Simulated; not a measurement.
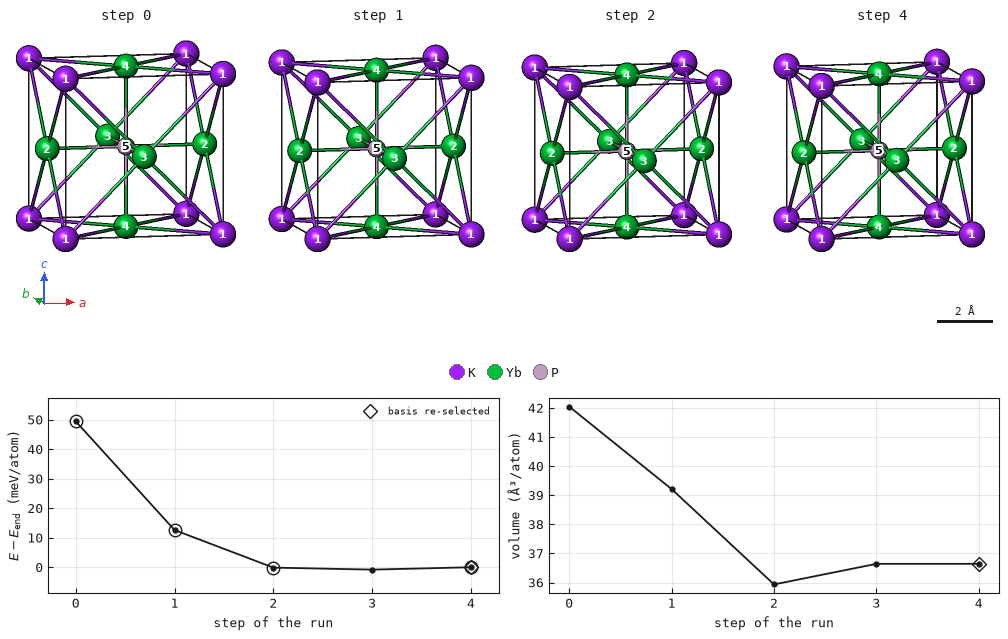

Frames of a relaxation of crystalline KYb₃P (a generated structure, set up in Pm-3m) (coarse preliminary run), marked on the history of the run. Style: ball-and-stick. Shown: the cell of the calculation, slightly off an axis.

Method: DFT PBE, scalar-relativistic, plane waves, PAW. Settings: plane-wave cutoff 420 eV; k-point mesh 4 × 4 × 4; occupations gaussian; smearing width 0.1 eV; no spin polarisation; cell and atoms relaxed; force threshold 0.04 eV/Å; at most 70 steps.

What happens along the run?

Answer. Over 3 accepted moves (4 points after the start) the energy falls by 49.4 meV per atom. All forces vanish by symmetry, so only the cell relaxes. The pressure goes from −2.55 to −0.07 GPa. The SCF was repeated once at an unchanged geometry on a basis and grid sized afresh for the cell, which shifted the energy by 0.8 meV per atom at most. The atoms keep their places relative to the cell (all moves are under 0.005 Å). The drawn cell changes as follows: a = b = c 5.946 → 5.680 Å (−4.5 %); the volume changes by −12.8 %. Some distances before and after: K1–Yb2 4.204 → 4.016 Å, Yb2–P5 2.973 → 2.840 Å. The space group stays Pm-3m (No. 221). The run took 46 s on 1 thread of Arm Neoverse V1 (shared host), peak memory 0.47 GiB. Energy changes below include the shifts from bases selected anew. From step 0 to 1: volume −6.7 %, energy −36.8 meV per atom. From step 1 to 2: volume −8.4 %, energy −12.7 meV per atom. From step 2 to 4: volume +2.0 %, energy +0.1 meV per atom.

| step | E − E(0), meV/atom | pressure, GPa | volume, Å³/atom | note |
| --- | --- | --- | --- | --- |
| 0 | 0.00 | -2.55 | 42.045 |  |
| 1 | -36.81 | -1.47 | 39.211 |  |
| 2 | -49.52 | 0.44 | 35.935 |  |
| 3 | -50.20 | -0.04 | 36.643 |  |
| 4 | -49.40 | -0.07 | 36.643 | same geometry, new basis |

Limits of the set-up: 4f states are treated without a Hubbard U.
